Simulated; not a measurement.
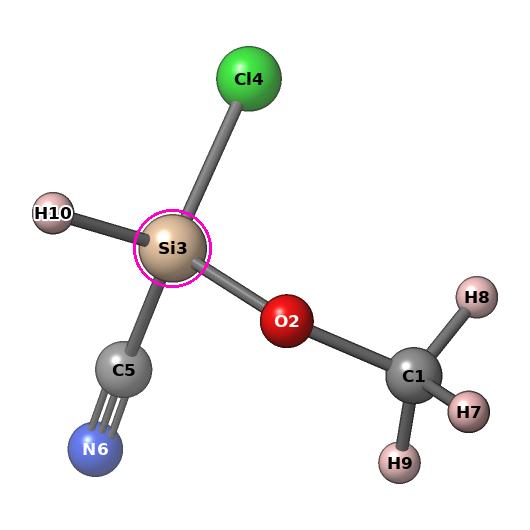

Depth is shown by fading: the farther an atom, the more it takes the colour of the background. Circles mark the stereogenic atoms. Computed geometry: PBE-D4/def2-SVP optimisation. No frequency run is at hand to confirm it as a minimum.

What are the Cahn–Ingold–Prelog descriptors?

Si3: S (priorities Cl4 > O2 > C5 > H10).

Write the isomeric SMILES.

CO[Si@@H](Cl)C#N

The run behind this (10 atoms in its input) took 13 s of wall time on 4 threads of Arm Neoverse V1. The host was shared with other jobs. The program was a development build.
